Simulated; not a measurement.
## The NbSi2As4 monolayer between two gates

How does the NbSi2As4 monolayer take up charge from its gate?

Method: plane-wave DFT, PBE-D3(BJ), built-in PAW, in the first sound run; inputs show where later runs differ.

### 1. The structure

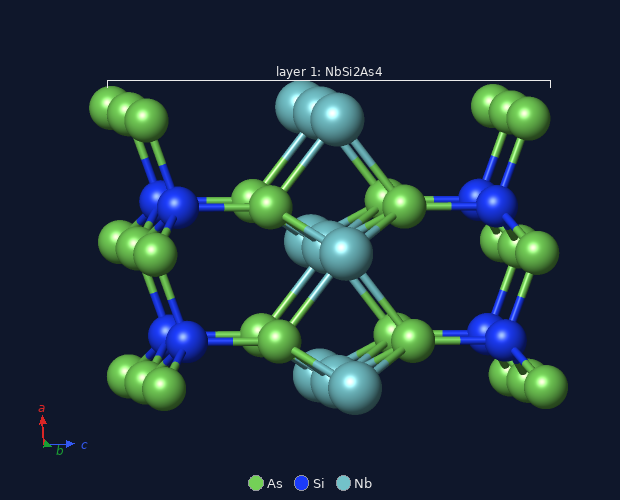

Start, viewed from the side, with the c axis across the page; arsenic green, silicon blue, niobium teal. 2×2×1 cells are drawn. Bonds to atoms that aren't drawn are left out. Some periodic images of atoms are drawn too.

The cell holds 7 atoms: 4 As, 2 Si and 1 Nb. Its edges and angles: a = 3.630 Å, b = 3.630 Å, c = 49.414 Å, α = 90.0°, β = 90.0°, γ = 120.0°. Vacuum lies along c.

### 2. Relaxing the slab

The starting cell is a guess, so the in-plane lattice and the atoms are relaxed first, with the slab cut off from its images along the normal.

input.yaml

```yaml
crystal:
  lattice:
    - [3.63, 0.0, 0.0]
    - [-1.815, 3.1436722157, 0.0]
    - [0.0, 0.0, 49.414432004]
  atoms:
    - { symbol: As, position: [0.0, 0.0, 0.4067637568] }
    - { symbol: Si, position: [0.3333333333, 0.6666666667, 0.4221837686] }
    - { symbol: As, position: [0.3333333333, 0.6666666667, 0.467312285] }
    - { symbol: Nb, position: [0.0, 0.0, 0.5], spin: 1.0 }
    - { symbol: As, position: [0.3333333333, 0.6666666667, 0.532687715] }
    - { symbol: Si, position: [0.3333333333, 0.6666666667, 0.5778162314] }
    - { symbol: As, position: [0.0, 0.0, 0.5932362432] }
  periodic: [true, true, false]
magnetization:
  spin_polarized: true
kpoints:
  mp_grid: { grid: [12, 12, 1] }
hamiltonian:
  xc: pbe
  dispersion: d3bj
scf:
  occupations: { method: fermi_dirac, width: 0.05 }
  convergence: { dr2_threshold: 1.0e-09 }
relax:
  f_tol: 0.004
  max_steps: 90
  cell: {}
output:
  write_potential: true
  write_density: true
  volumetric_format: npy
```

The run is started by

```console
$ dft run input.yaml --threads 4 --pin off --max-ram 12288MiB --backend cpu --events-out ev --progress --plain --runs-dir out
```

Numbers of over 12 decimals in the logs are rounded to 6 here.

Output:

```text
Warning: relax.cell: scf.convergence.dr2_threshold = 1e-9 eV is looser than the 1.89602010633e-10 eV advised for a relaxation that steers and ends on the stress (1e-10 eV for each atom of the cell: 7, times the square of relax.cell.stress_2d_tol = 0.05 N/m over 19.2 Å (the atoms' height at the walk's start and 5 Å past either face), 2.602e-2 GPa, over a crystal's default 0.05). What an SCF threshold leaves in a stress goes as its square root, and in the free energy as the threshold itself, and one threshold admits the most on a small cell: [figures from the program's tests cut] Set scf.convergence.dr2_threshold to 1.89602010633e-10 eV or tighter. [rest of the remark cut]
Engine: dft, aarch64-unknown-linux-gnu
Pseudopotentials: kind: paw
Pseudopotential: As, paw, valence charge 15, recommended cutoff 420 eV (normal), As.paw
Pseudopotential: Si, paw, valence charge 4, recommended cutoff 420 eV (normal), Si.paw
Pseudopotential: Nb, paw, valence charge 13, recommended cutoff 420 eV (normal), Nb.paw
Functional definition: PBE
  parameter kappa = 0.804
  parameter beta = 0.066725
  exchange = pbe_x(kappa = kappa, mu = beta*pi^2/3)
  correlation = pbe_c(beta = beta)
Crystal: 7 atoms, lattice volume = 563.894 Å³
Basis set: ecut = 420 eV, 10905 PW (Γ), exchange–correlation on 50×50×720 points (8 copies of the dense FFT grid, shifted against one another)
Bands: 50, of which v1, the nominal top of the filled ones, is band 41 counted from 1 (40 counted from 0)
Symmetry: 12 space group operations
Space group: P-6m2 (ITA 187), of the structure as read, at distance tolerance 8.3e-5 Å
Magnetic group: BNS 187.209 (UNI 1439), of the structure as read, at distance tolerance 8.3e-5 Å
k-points: 19 of 144 (time reversal used)
Non-local potential: As, projectors of the file, l = 0: 2, l = 1: 2, l = 2: 3, l = 3: 1
Non-local potential: Si, projectors of the file, l = 0: 2, l = 1: 2, l = 2: 2
Non-local potential: Nb, projectors of the file, l = 0: 3, l = 1: 2, l = 2: 2, l = 3: 1
PAW form: soft (Blöchl's): semilocal exchange-correlation on the pseudo side does not see the compensation charge
PAW one-centre angular grid: As, 590 points (default); XC on 64 Gauss nodes
PAW one-centre angular grid: Si, 110 points (default); XC on 64 Gauss nodes
PAW one-centre angular grid: Nb, 590 points (default); XC on 64 Gauss nodes
Initial density: superposition of atomic densities (neutral atoms: chi_scale 0, normalization atom)
Starting moments: Σ|m| = 1 μB on 1 of 7 sites
Initial wavefunctions: pseudopotential atomic-orbital guess
Functional: x = pbe(κ = 0.804, μ = 0.219515), c = pbe(β = 0.066725)
SCF iter   1: F=—  HF=-25251.725224 eV  |F-HF|=—  |Δ(HF+E_count)|=         —  Δρ=1.35e-2 (↑1.35e-2 ↓1.20e-2)  dr2=5.32e0  dr2_m=2.75e-2  M=0.658 μB ∫|m|=0.805 μB  β_m=0.30  ethr=3.10e-3  ⟨swp⟩=14.4  Hψ=11103  notcnv=0  defer=5
Mixer restart at iter 1: flushing history
preconditioner: auto → LDOS  [metal: Δε(μ)=0.069 eV  Ē_g=8.740 eV  σ=0.050 eV  W_gap=0.33  n_scr=30 (ndim 8)  ℏωp=9.0 eV  f_vac=0.730  D(μ)=1.91/eV (n_scr^D=12)]
spin=Collinear: LDOS preconditioning applied to the charge; magnetization (m = ρ↑ − ρ↓) channel mixes plain (no charge-response kernel on spin).
SCF iter   2: F=—  HF=-25250.948795 eV  |F-HF|=—  |Δ(HF+E_count)|=   7.76e-1  Δρ=8.65e-3 (↑8.65e-3 ↓7.83e-3)  dr2=1.74e0  dr2_m=1.35e-2  M=0.658 μB ∫|m|=0.781 μB  β_m=0.51  ethr=3.10e-3  ⟨swp⟩=3.5  Hψ=3176  notcnv=0  defer=91
SCF iter   3: F=—  HF=-25250.748506 eV  |F-HF|=—  |Δ(HF+E_count)|=   2.00e-1  Δρ=2.15e-3 (↑2.06e-3 ↓2.15e-3)  dr2=5.23e-2  dr2_m=2.25e-3  M=0.610 μB ∫|m|=0.700 μB  β_m=0.63  ethr=2.15e-3  ⟨swp⟩=3.4  Hψ=3672  notcnv=0  defer=91
SCF iter   4: F=—  HF=-25250.768748 eV  |F-HF|=—  |Δ(HF+E_count)|=         —  Δρ=1.58e-3 (↑1.58e-3 ↓1.18e-3)  dr2=1.35e-2  dr2_m=8.49e-3  M=0.420 μB ∫|m|=0.483 μB  β_m=0.63  ethr=6.46e-5  ⟨swp⟩=3.5  Hψ=4835  notcnv=0  defer=91
SCF iter   5: F=—  HF=-25250.768710 eV  |F-HF|=—  |Δ(HF+E_count)|=   3.85e-5  Δρ=8.61e-4 (↑8.61e-4 ↓8.43e-4)  dr2=1.16e-3  dr2_m=3.66e-3  M=0.350 μB ∫|m|=0.397 μB  β_m=0.82  ethr=1.66e-5  ⟨swp⟩=3.5  Hψ=3971  notcnv=0  defer=91
SCF iter   6: F=—  HF=-25250.771483 eV  |F-HF|=—  |Δ(HF+E_count)|=   2.77e-3  Δρ=5.79e-4 (↑5.36e-4 ↓5.79e-4)  dr2=1.70e-3  dr2_m=1.53e-3  M=0.261 μB ∫|m|=0.292 μB  β_m=0.90  ethr=1.43e-6  ⟨swp⟩=3.3  Hψ=4357  notcnv=0  defer=91
SCF iter   7: F=—  HF=-25250.773318 eV  |F-HF|=—  |Δ(HF+E_count)|=   1.83e-3  Δρ=2.37e-4 (↑2.05e-4 ↓2.37e-4)  dr2=4.93e-5  dr2_m=2.46e-4  M=0.136 μB ∫|m|=0.147 μB  β_m=0.95  ethr=1.43e-6  ⟨swp⟩=3.1  Hψ=4164  notcnv=0  defer=91
SCF iter   8: F=—  HF=-25250.773976 eV  |F-HF|=—  |Δ(HF+E_count)|=   6.58e-4  Δρ=8.88e-5 (↑8.88e-5 ↓7.55e-5)  dr2=5.05e-5  dr2_m=3.04e-5  M=0.053 μB ∫|m|=0.055 μB  β_m=0.83  ethr=6.08e-8  ⟨swp⟩=5.0  Hψ=4991  notcnv=0  defer=91
SCF iter   9: F=—  HF=-25250.774050 eV  |F-HF|=—  |Δ(HF+E_count)|=   7.44e-5  Δρ=4.11e-5 (↑4.11e-5 ↓3.31e-5)  dr2=1.05e-5  dr2_m=6.36e-6  M=0.023 μB ∫|m|=0.024 μB  β_m=0.92  ethr=6.08e-8  ⟨swp⟩=3.0  Hψ=4083  notcnv=0  defer=91
SCF iter  10: F=—  HF=-25250.774073 eV  |F-HF|=—  |Δ(HF+E_count)|=   2.28e-5  Δρ=9.23e-6 (↑9.23e-6 ↓9.23e-6)  dr2=1.33e-6  dr2_m=2.58e-7  M=0.004 μB ∫|m|=0.004 μB  β_m=0.84  ethr=1.29e-8  ⟨swp⟩=3.7  Hψ=4173  notcnv=0  defer=91
SCF iter  11: F=—  HF=-25250.774073 eV  |F-HF|=—  |Δ(HF+E_count)|=   2.35e-7  Δρ=3.33e-6 (↑3.00e-6 ↓3.33e-6)  dr2=1.75e-7  dr2_m=2.56e-8  M=0.000 μB ∫|m|=0.000 μB  β_m=0.78  ethr=1.64e-9  ⟨swp⟩=3.4  Hψ=4295  notcnv=0  defer=91
SCF iter  12: F=—  HF=-25250.774073 eV  |F-HF|=—  |Δ(HF+E_count)|=   5.20e-8  Δρ=1.43e-6 (↑1.33e-6 ↓1.43e-6)  dr2=1.67e-8  dr2_m=6.40e-9  M=0.000 μB ∫|m|=0.000 μB  β_m=0.79  ethr=2.16e-10  ⟨swp⟩=3.5  Hψ=4200  notcnv=0  defer=91
SCF iter  13: F=—  HF=-25250.774073 eV  |F-HF|=—  |Δ(HF+E_count)|=   3.44e-8  Δρ=6.23e-7 (↑5.41e-7 ↓6.23e-7)  dr2=2.94e-9  dr2_m=1.27e-9  M=0.000 μB ∫|m|=0.000 μB  β_m=0.78  ethr=2.06e-11  ⟨swp⟩=3.3  Hψ=4165  notcnv=0  defer=91
SCF iter  14: F=—  HF=-25250.774073 eV  |F-HF|=—  |Δ(HF+E_count)|=   1.12e-8  Δρ=1.09e-7 (↑1.03e-7 ↓1.09e-7)  dr2=9.46e-11  dr2_m=2.71e-11  M=0.000 μB ∫|m|=0.000 μB  β_m=0.88  ethr=3.64e-12  ⟨swp⟩=3.7  Hψ=4239  notcnv=0  defer=91
SCF iter  15: F=-25250.774073 eV  HF=-25250.774073 eV  |F-HF|=3.42e-10  |Δ(HF+E_count)|=   1.97e-9  Δρ=2.65e-8 (↑2.65e-8 ↓2.21e-8)  dr2=2.61e-11  dr2_m=7.14e-13  M=-0.000 μB ∫|m|=0.000 μB  ethr=1.00e-12  ⟨swp⟩=7.9  Hψ=11685  notcnv=0
[...]
relax step   4: F+E_penalty+E_count = -25252.12976614 eV  Δ(F+E_penalty+E_count) = -4.916e-3 eV  max|allowed force component| = 7.132e-2 eV/Å  Δτ_max = 0.0105 Å  P = +0.090 N/m  Ω = 561.554 Å³  energy of the carried Pulay correction = +8.903e-5 eV  fix = [c, alpha, beta]  reactions: c +0.000 N/m  (10 SCF iters, accepted)
[...]
relax step   5: F+E_penalty+E_count = -25252.13013794 eV  Δ(F+E_penalty+E_count) = -3.718e-4 eV  max|allowed force component| = 1.275e-2 eV/Å  Δτ_max = 0.0035 Å  P = -0.016 N/m  Ω = 562.292 Å³  energy of the carried Pulay correction = +6.094e-5 eV  fix = [c, alpha, beta]  reactions: c -0.000 N/m  (8 SCF iters, accepted)
[...]
relax step   6: F+E_penalty+E_count = -25252.13014609 eV  Δ(F+E_penalty+E_count) = -8.152e-6 eV  max|allowed force component| = 2.797e-4 eV/Å  Δτ_max = 0.0006 Å  P = -0.001 N/m  Ω = 562.303 Å³  energy of the carried Pulay correction = +6.051e-5 eV  fix = [c, alpha, beta]  reactions: c -0.000 N/m  (6 SCF iters, accepted)
Initial wavefunctions: pseudopotential atomic-orbital guess (no wavefunctions were taken with the density)
iter 1 solved again at ethr=1.19e-6 eV; its pass at ethr=3.10e-3 eV (dr2=9.65e-4 eV) is discarded
SCF iter   1: F=—  HF=-25252.130062 eV  |F-HF|=—  |Δ(HF+E_count)|=         —  Δρ=1.06e-6 (↑1.06e-6 ↓1.04e-6)  dr2=1.03e-8  dr2_m=4.73e-11  M=-0.000 μB ∫|m|=0.000 μB  β_m=0.65  ethr=1.19e-6  ⟨swp⟩=6.9  Hψ=18490  notcnv=0
eigensolver tolerance schedule: the retry pair's looser diagonalisation over-reported the residual by 93677.22 of it (diagonalisation noise at an unbounded share of the residual, at the tolerance the schedule requests for it); recorded, not acted on — ethr = c·dr2/N_el stays at c = 1.0e-1
preconditioner: auto → LDOS  [metal: Δε(μ)=0.059 eV  Ē_g=8.141 eV  σ=0.050 eV  W_gap=0.29  n_scr=26 (ndim 8)  ℏωp=9.0 eV  f_vac=0.721  D(μ)=3.10/eV (n_scr^D=14)]
spin=Collinear: LDOS preconditioning applied to the charge; magnetization (m = ρ↑ − ρ↓) channel mixes plain (no charge-response kernel on spin).
SCF iter   2: F=—  HF=-25252.130088 eV  |F-HF|=—  |Δ(HF+E_count)|=   2.61e-5  Δρ=6.87e-7 (↑6.80e-7 ↓6.87e-7)  dr2=7.94e-9  dr2_m=3.54e-11  M=-0.000 μB ∫|m|=0.000 μB  β_m=0.38  ethr=1.27e-11  ⟨swp⟩=6.7  Hψ=8045  notcnv=0
SCF iter   3: F=—  HF=-25252.130088 eV  |F-HF|=—  |Δ(HF+E_count)|=   1.31e-9  Δρ=4.24e-7 (↑4.18e-7 ↓4.24e-7)  dr2=1.54e-9  dr2_m=3.30e-11  M=-0.000 μB ∫|m|=0.000 μB  β_m=0.69  ethr=9.80e-12  ⟨swp⟩=3.1  Hψ=3729  notcnv=0
SCF iter   4: F=-25252.130088 eV  HF=-25252.130088 eV  |F-HF|=1.37e-9  |Δ(HF+E_count)|=  6.62e-10  Δρ=1.10e-7 (↑1.10e-7 ↓8.47e-8)  dr2=4.16e-10  dr2_m=7.99e-12  M=-0.000 μB ∫|m|=0.000 μB  ethr=1.23e-12  ⟨swp⟩=13.2  Hψ=15060  notcnv=0
the starting moments were not kept: the SCF closed with an absolute magnetisation of 4.6e-5 μB, where they sum to 1 μB in size (1 site). That is at most 0.1 of that sum. Measured as dr2_m measures the in/out step, that magnetisation stands 3.0e-10 eV from none, at or under the dr2_threshold of 1.0e-9 eV: it is no larger than a step whose dr2_m would equal this threshold.
SCF 7 converged in 4 iterations: F = -25252.130088 eV  dr2 = 4.16e-10
relax step   7: F+E_penalty+E_count = -25252.13008809 eV  Δ(F+E_penalty+E_count) = +5.799e-5 eV  max|allowed force component| = 2.777e-4 eV/Å  Δτ_max = 0.0000 Å  P = -0.004 N/m  Ω = 562.303 Å³  fix = [c, alpha, beta]  reactions: c -0.000 N/m  stress off target by 3.53e-3 N/m on what of the cell is left free  SCF on the basis re-selected at this cell (its energy is not comparable with the rows above)  (4 SCF iters)
basis re-selected at this cell: Δ(F+E_penalty+E_count) = +5.799e-5 eV, ΔP = -0.002 N/m vs the last step (what re-selecting the basis moved, of the pressure what is left beyond the Pulay correction that the steps carried, after the strain that the cell walked since its last selection, with what the two solves' SCF thresholds leave and, on support functions, any second-order correction that the steps lacked; it is no m [...]
SCF converged after 4 iterations
Magnetization: -0.0000 μB (40.5000 up, 40.5000 down)
Absolute magnetization: 0.0000 μB (∫|ρ↑−ρ↓|, with the PAW one-centre terms)
Spin contamination: 0.0000 ħ² per cell (⟨S²⟩ above its minimum at these occupations)
Per-site moments (μB) at R_I (Å): [(-2.502643703128886e-7, 0.975826), (-6.566737371688366e-7, 0.965708), (3.7085311781955027e-7, 0.965708), (-2.3653822728258475e-5, 1.074315), (3.7085311769469163e-7, 0.965708), (-6.566737371710338e-7, 0.965708), (-2.5026437014754026e-7, 0.975826)]
Free energy (F): -25252.130088 eV
Harris-Foulkes:  -25252.130088 eV  (|F-HF|=1.37e-9)
Internal energy: -25252.104610 eV  (E = F + TS)
E sigma→0 (E₀):  -25252.117349 eV
Entropy (-TS):   -0.025478 eV (-3.640 meV/atom)
Fermi energy:    -4.994934 eV
--- Per-component energies (eV) ---
  E_band       = -2262.959625
  E_kinetic    = 889.542267
  E_local      = -446551.057728  (includes V_loc(G=0)·N_el)
  E_nonlocal   = -2510.805967
  E_hartree    = 222859.286124
  E_xc         = -603.688864
  E_vxc        = -624.676779  (∫ρ·V_xc dr)
  E_paw        = -11439.857213  (= ΣΔE_a)
  E_vpaw       = 815.472547  (= ΣTr[D̂ρ^β])
  E_aug_tail   = 0.000051  (compensation charges beyond the density's cutoff)
  E_ewald      = 212107.002180
  E_disp       = -2.525460  (pairwise vdW)
  E_smearing   = -0.025478  (= −TS)
  E_closure    = 0.000000  (closes the sum)
  Σ components = -25252.130088   (vs F -25252.130088, Δ=0.00e0)
--- Forces (eV/Å), atoms counted from 1 ---
  atom   1  As    -0.00000000     0.00000000     0.00010761
  atom   2  Si     0.00000000    -0.00000000    -0.00015588
  atom   3  As     0.00000000     0.00000000     0.00027772
  atom   4  Nb    -0.00000000     0.00000000    -0.00000000
  atom   5  As     0.00000000     0.00000000    -0.00027772
  atom   6  Si     0.00000000    -0.00000000     0.00015588
  atom   7  As     0.00000000     0.00000000    -0.00010761
  max |Σ_I F_I| component: 5.44e-16 eV/Å
--- 2D stress c σ (N/m, compression-positive) ---
       -0.003526       0.000000      -0.000000
        0.000000      -0.003526       0.000000
       -0.000000       0.000000      -0.000000
  P = ½ c Tr σ = -0.0035 N/m
--- Band table (eV; the first three rows and the last of 38) ---
  k-point 0 ↑: bands = [... 37 lower, -5.5655, -5.2418, -5.2418, -4.7116, -2.5178, -2.4492, -2.0856, -2.0856, ... 5 higher]
  k-point 1 ↑: bands = [... 37 lower, -5.7450, -5.3819, -5.3795, -4.6925, -2.4109, -2.3577, -1.8927, -1.8358, ... 5 higher]
  k-point 2 ↑: bands = [... 37 lower, -6.0512, -5.7017, -5.7002, -4.8251, -2.8256, -2.7698, -1.8667, -1.8444, ... 5 higher]
  k-point 18 ↓: bands = [... 37 lower, -7.4619, -6.4228, -5.6559, -4.3546, -3.4746, -3.3216, -3.0556, -2.4291, ... 5 higher]
  the weakly bound empty levels are not read free of the cell's end (no_gap_told)
--- Relaxed structure (6 steps of the walk, 6 accepted, 1 SCFs on fresh bases) ---
  F+E_penalty+E_count = -25252.13008809 eV   max|allowed force component| = 2.777e-4 eV/Å   (the final SCF, on the basis selected at the relaxed cell)
  cell:  # Å, volume = 562.3031 Å³
    - [3.624875, 0, 0]
    - [-1.812437, 3.139234, 0]
    - [0, 0, 49.414432004]
  atoms:
    - { symbol: As, position: [9.43480072428369e-18, -5.3634759350533234e-17, 0.398933] }
    - { symbol: Si, position: [0.333333, 0.666667, 0.421252] }
    - { symbol: As, position: [0.333333, 0.666667, 0.468629] }
    - { symbol: Nb, position: [1.0573552618554984e-17, -5.1357255561990646e-17, 0.5] }
    - { symbol: As, position: [0.333333, 0.666667, 0.531371] }
    - { symbol: Si, position: [0.333333, 0.666667, 0.578748] }
    - { symbol: As, position: [1.1712304512826287e-17, -4.907975177344804e-17, 0.601067] }
```

Elapsed: 3.8 min, on 4 threads of Arm Neoverse V2, shared host; peak memory 1.5 GiB; 15 min of CPU time.

Step by step:

```
step  energy less that of the first step (eV)  largest force component (eV/Å)  volume (Å³)
   1                                   0.0000                          3.1666       563.89
   2                                  -1.1800                          0.8899       559.64
   3                                  -1.3508                          0.1851       557.07
   4                                  -1.3557                          0.0713       561.55
   5                                  -1.3561                          0.0127       562.29
   6                                  -1.3561                          0.0003       562.30
  7*                                  -1.3560                          0.0003       562.30
```

Relaxation steps marked * repeat the geometry before them on a plane-wave basis chosen anew for their cell, so energy and pressure can jump there.

Forces are held to the 12 operations that the run works with; a distortion that breaks them can't arise in this run.

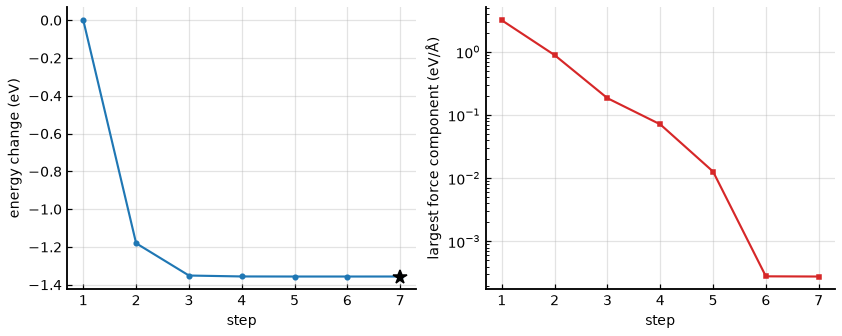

Energy and largest force along the relaxation. Stars mark steps on a basis chosen anew.

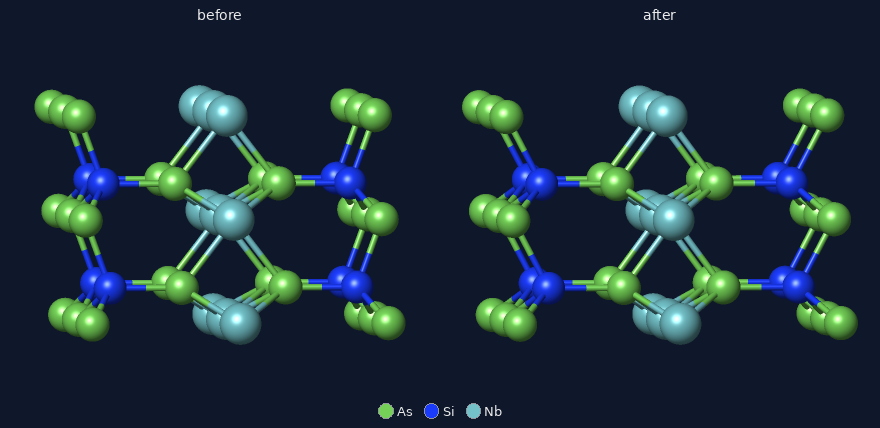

The structure before and after the relaxation, drawn at the same scale. Bonds to atoms that aren't drawn are left out.

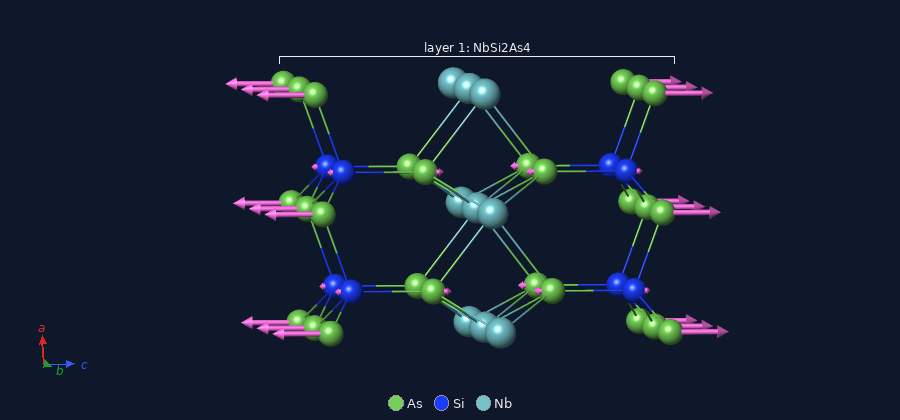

Displacements in the relaxation, exaggerated, measured against the changing cell; the longest in the cell stands for 0.39 Å. Bonds to atoms that aren't drawn are left out. 2×2×1 cells are drawn. Some periodic images of atoms are drawn too.

```
cell as run  before  after  change
      a (Å)   3.630  3.625  -0.1 %
      b (Å)   3.630  3.625  -0.1 %
```

The atoms that moved most (Å, along periodic axes as changes of fractional coordinates times the final cell, across vacuum about the mean position):

```
atom     dx     dy      dz  length
 As1  0.000  0.000  -0.387   0.387
 As7  0.000  0.000   0.387   0.387
 As5  0.000  0.000  -0.065   0.065
 As3  0.000  0.000   0.065   0.065
 Si2  0.000  0.000  -0.046   0.046
 Si6  0.000  0.000   0.046   0.046
```

Numbers from this step:

- energy at zero smearing: -25252.1173 eV

The lattice constant a goes from 3.630 to 3.625 Å.

[end of part 1 of 5]

[Logs are printed without paths, hosts, clocks, repeated set-up lines and the standing remarks that a program may print on its own settings, such as how far it seeks lower states.]

[Hosts, paths, dates, database ids (printed as entryN), source tags and the programs' standing remarks are cut or masked in the printed files.]

[Maps of the electrostatic potential energy from the program leave out the sawtooth potential of an applied field or a dipole correction, so their vacuum need not be flat; planar profiles and work functions include it.]
